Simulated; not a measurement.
# BClFHO: molecular dynamics

Purpose: to follow the molecule's vibrations and see whether its bonds hold. The start is relaxed first. Runs: 150 steps of 0.5 fs under a Langevin thermostat, set from 700 K to 175 K by a schedule; 150 steps of 0.5 fs under a Langevin thermostat at 300 K. SMILES of the start: OB(F)Cl.

Method: RKS PBE/def2-SVP.

## 1. The structure to begin with

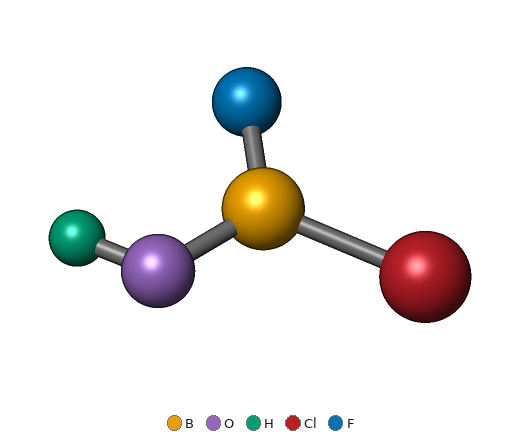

The starting structure, seen from a chosen angle (boron amber, oxygen purple, hydrogen teal, chlorine red, fluorine blue).

Coordinates:

```xyz
5

B     0.0000    0.0000    0.0000
O     0.0000    0.0000    1.4100
H    -0.9095   -0.2814    1.7471
Cl    1.6108    0.0000   -0.9300
F    -1.1431    0.0000   -0.6600
```

## 2. Relaxing the start

Input file input.yaml:

```yaml
crystal:
  periodic: [false, false, false]
  atoms:
    - { symbol: B, position_ang: [0.0, 0.0, 0.0] }
    - { symbol: O, position_ang: [0.0, 0.0, 1.41] }
    - { symbol: H, position_ang: [-0.9095, -0.2814, 1.7471] }
    - { symbol: Cl, position_ang: [1.6108, 0.0, -0.93] }
    - { symbol: F, position_ang: [-1.1431, 0.0, -0.66] }
basis:
  gaussian: { orbitals: def2-SVP }
hamiltonian:
  xc: pbe
relax:
  f_tol: 0.02
  max_steps: 40
output:
  orbitals: {}
```

Started as:

```
> dft run input.yaml --threads 1 --pin off --max-ram 2048MiB --backend cpu --events-out ev --progress --plain --runs-dir out
```

Log, shortened:

```text
Warning: RAYON_NUM_THREADS=1 ignored (pool sized by the plan → 1); use --threads N
[...]
Functional definition: PBE
[...]
698 factors; their error is unknown
[...]
mean field -17964.16934722 eV, -660.1710469590 hartree, gradient 1.9e-5 eV, S^2 0.000000; 0 other end points of the search recorded, 0 dependent functions left out
[...]
reference -17964.16937176 eV, -660.1710478607 hartree; 20, 20 occupied and 45, 45 virtual orbitals, 698 factors
relax step   1: F+E_penalty+E_count = -17964.16934722 eV  Δ(F+E_penalty+E_count) = +0.000e0 eV  max|allowed force component| = 1.642e0 eV/Å  Δτ_max = 0.0000 Å  (24 SCF iters, accepted)
[...]
relax step   6: F+E_penalty+E_count = -17964.40070500 eV  Δ(F+E_penalty+E_count) = -2.481e-4 eV  max|allowed force component| = 3.547e-2 eV/Å  Δτ_max = 0.0033 Å  (25 SCF iters, accepted)
[...]
relax step   7: F+E_penalty+E_count = -17964.40083811 eV  Δ(F+E_penalty+E_count) = -1.331e-4 eV  max|allowed force component| = 2.082e-3 eV/Å  Δτ_max = 0.0033 Å  (25 SCF iters, accepted)
698 factors; their error is unknown
[...]
mean field -17964.40083811 eV, -660.1795540923 hartree, gradient 9.0e-5 eV, S^2 0.000000; 1 other end points of the search recorded, 0 dependent functions left out
[...]
reference -17964.40086236 eV, -660.1795549836 hartree; 20, 20 occupied and 45, 45 virtual orbitals, 698 factors
Total energy: -17964.40086236 eV, -660.1795549836 hartree
Atom 0 at     0.011951    -0.035838     0.013223 Å, force     0.001685     0.000450    -0.002082 eV/Å
Atom 1 at     0.022400    -0.117652     1.363878 Å, force     0.000075    -0.000023     0.001387 eV/Å
Atom 2 at    -0.880533    -0.160108     1.731319 Å, force    -0.000044    -0.000185     0.000677 eV/Å
Atom 3 at     1.539218     0.051728    -0.862706 Å, force    -0.000624    -0.000193     0.000725 eV/Å
Atom 4 at    -1.134837    -0.019530    -0.678615 Å, force    -0.001092    -0.000049    -0.000706 eV/Å
Dipole moment:    -0.314467    -0.023831     0.276589 e Å
```

It took 15 s on 1 thread of Arm Neoverse V1, shared host; peak memory 0.14 GiB.

Step by step:

```csv
step,energy from step 1 (eV),largest force component (eV/Å)
1,0.0000,1.6420
2,-0.1702,1.2504
3,-0.2110,0.9583
4,-0.2308,0.1743
5,-0.2311,0.1305
6,-0.2314,0.0355
7,-0.2315,0.0021
```

Step 1 is the start.

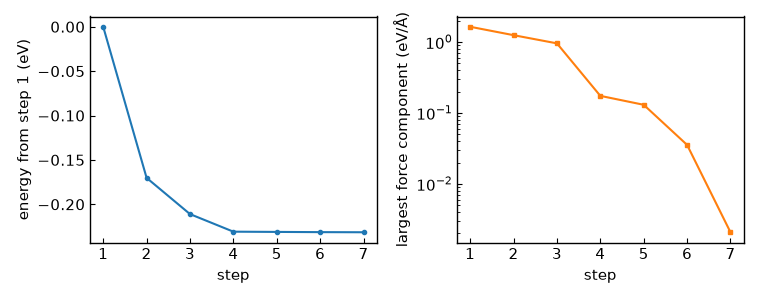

How energy and force went from step to step.

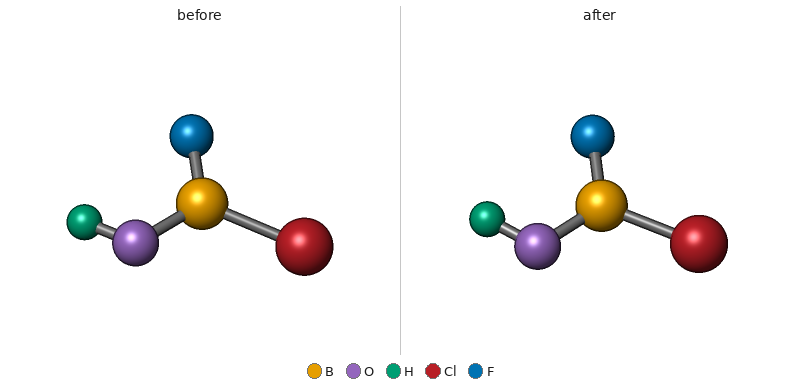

The structure before (left) and after (right), drawn at the same scale.

After: Bond lengths: B1–O2 1.353 Å, O2–H3 0.976 Å, B1–Cl4 1.763 Å, B1–F5 1.339 Å. Angles: B1–O2–H3 111.8°, O2–B1–Cl4 119.5°, O2–B1–F5 121.5°, Cl4–B1–F5 119.0°.

## 3. Run 1

150 steps of 0.5 fs under a Langevin thermostat, set from 700 K to 175 K by a schedule, from the relaxed start.

Input file input.yaml:

```yaml
crystal:
  periodic: [false, false, false]
  atoms:
    - { symbol: B, position_ang: [0.011951, -0.035838, 0.013223] }
    - { symbol: O, position_ang: [0.0224, -0.117652, 1.363878] }
    - { symbol: H, position_ang: [-0.880533, -0.160108, 1.731319] }
    - { symbol: Cl, position_ang: [1.539218, 0.051728, -0.862706] }
    - { symbol: F, position_ang: [-1.134837, -0.01953, -0.678615] }
basis:
  gaussian: { orbitals: def2-SVP }
hamiltonian:
  xc: pbe
md:
  timestep: 0.5
  n_steps: 150
  ensemble: nvt_langevin
  temperature: 700.0
  initial_velocities: maxwell_boltzmann
  seed: 49481
  friction: 0.01
  temperature_schedule:
    - { n_steps: 37, end_temperature: 700.0 }
    - { n_steps: 113, end_temperature: 175.0 }
```

Started as:

```
> dft run input.yaml --threads 1 --pin off --max-ram 2048MiB --backend cpu --events-out ev --progress --plain --runs-dir out
```

Log, shortened:

```text
Warning: RAYON_NUM_THREADS=1 ignored (pool sized by the plan → 1); use --threads N
[...]
[... 1 set-up line as earlier in the session ...]
[...]
698 factors; their error is unknown
[...]
mean field -17964.40084509 eV, -660.1795543486 hartree, gradient 2.6e-5 eV, S^2 0.000000; 0 other end points of the search recorded, 0 dependent functions left out
[...]
reference -17964.40086925 eV, -660.1795552368 hartree; 20, 20 occupied and 45, 45 virtual orbitals, 698 factors
md step     0: t =     0.00 fs  T =   560.0 K (target 700.0 K)  F+E_penalty+E_count = -17964.40084509 eV  E_kin = 0.361928 eV  (24 SCF iters)
[...]
md step    19: t =     9.50 fs  T =   366.5 K (target 700.0 K)  F+E_penalty+E_count = -17964.23765725 eV  E_kin = 0.236846 eV  (27 SCF iters)
[...]
md step    38: t =    19.00 fs  T =   354.3 K (target 697.7 K)  F+E_penalty+E_count = -17964.16547955 eV  E_kin = 0.228978 eV  (26 SCF iters)
[...]
md step    57: t =    28.50 fs  T =   316.8 K (target 609.4 K)  F+E_penalty+E_count = -17964.09942428 eV  E_kin = 0.204770 eV  (27 SCF iters)
[...]
md step    74: t =    37.00 fs  T =   689.2 K (target 530.4 K)  F+E_penalty+E_count = -17964.28077460 eV  E_kin = 0.445404 eV  (25 SCF iters)
md step    75: t =    37.50 fs  T =   630.7 K (target 525.8 K)  F+E_penalty+E_count = -17964.25425318 eV  E_kin = 0.407633 eV  (25 SCF iters)
```

## 4. The output, continued: dynamics from the start

The log, continued, shortened:

```text
md step    76: t =    38.00 fs  T =   547.7 K (target 521.1 K)  F+E_penalty+E_count = -17964.22432628 eV  E_kin = 0.353972 eV  (25 SCF iters)
[...]
md step    94: t =    47.00 fs  T =   492.8 K (target 437.5 K)  F+E_penalty+E_count = -17964.17924132 eV  E_kin = 0.318519 eV  (24 SCF iters)
[...]
md step   112: t =    56.00 fs  T =   528.1 K (target 353.9 K)  F+E_penalty+E_count = -17964.20659455 eV  E_kin = 0.341338 eV  (25 SCF iters)
[...]
md step   130: t =    65.00 fs  T =   322.6 K (target 270.2 K)  F+E_penalty+E_count = -17964.10884654 eV  E_kin = 0.208493 eV  (27 SCF iters)
[...]
md step   148: t =    74.00 fs  T =   379.4 K (target 186.6 K)  F+E_penalty+E_count = -17964.16904685 eV  E_kin = 0.245197 eV  (25 SCF iters)
[...]
md step   149: t =    74.50 fs  T =   354.0 K (target 182.0 K)  F+E_penalty+E_count = -17964.15531573 eV  E_kin = 0.228780 eV  (25 SCF iters)
[...]
md step   150: t =    75.00 fs  T =   335.1 K (target 177.3 K)  F+E_penalty+E_count = -17964.14920422 eV  E_kin = 0.216547 eV  (25 SCF iters)
Total energy: -17964.14922902 eV, -660.1703076288 hartree
Atom 0 at     0.009276     0.172411    -0.044901 Å, force     1.198800    -0.579563     1.092137 eV/Å
Atom 1 at     0.009143    -0.049659     1.320528 Å, force    -2.342135     0.513255     0.172758 eV/Å
Atom 2 at    -0.879823     0.013130     1.836539 Å, force     1.704285    -0.161818    -1.432299 eV/Å
Atom 3 at     1.723368     0.172733    -0.636703 Å, force    -0.889499     0.137096    -0.302467 eV/Å
Atom 4 at    -1.036749     0.279572    -0.871009 Å, force     0.328548     0.091030     0.469871 eV/Å
Dipole moment:    -0.415607     0.023893     0.313283 e Å
```

It took 3.4 min on 1 thread of Arm Neoverse V1, shared host; peak memory 0.1 GiB.

## 5. The trajectory

One step in 8; energies are changes from step 0:

```csv
time (fs),T (K),potential energy change (meV/atom)
0.0,560,0.0
4.0,402,21.8
8.0,276,40.2
12.0,355,44.3
16.0,295,56.2
20.0,257,53.7
24.0,354,46.1
28.0,326,57.7
32.0,547,43.7
36.0,763,24.1
40.0,606,36.3
44.0,547,37.8
48.0,466,46.5
52.0,495,51.5
56.0,528,38.9
60.0,612,31.8
64.0,395,48.7
68.0,351,49.4
72.0,437,40.4
75.0,335,50.3
```

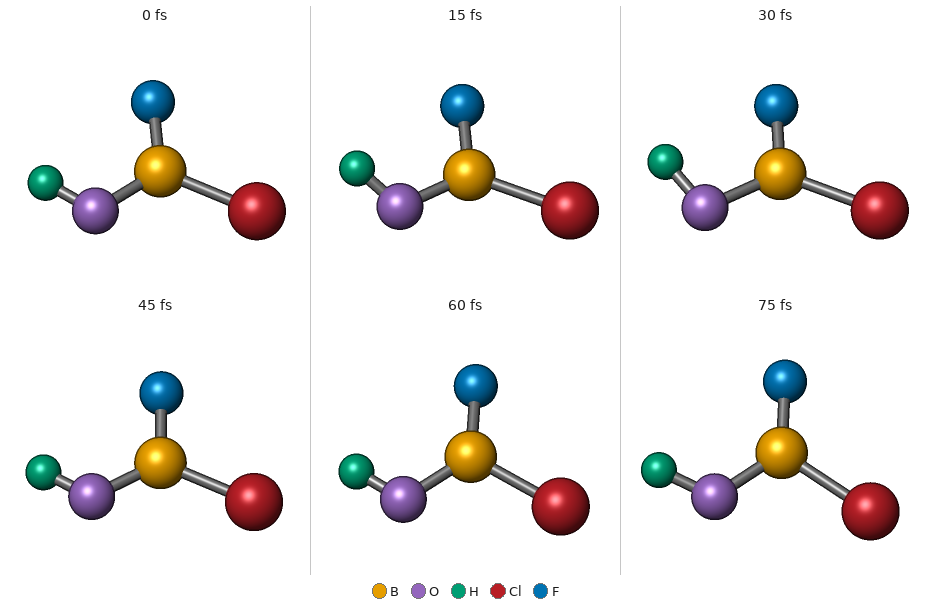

The system at six times, viewed from a chosen angle. Sticks join atoms within a bonding distance in each frame.

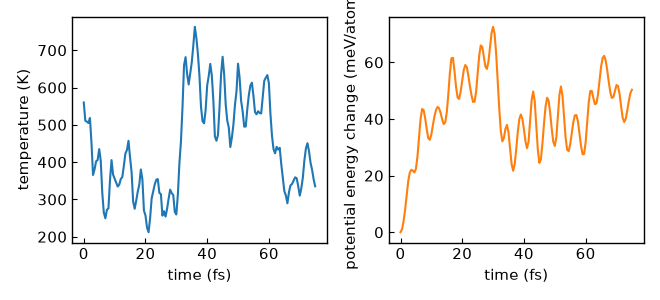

Time series of the run, each on its own scale.

(Part 1 of 2 ends here.)
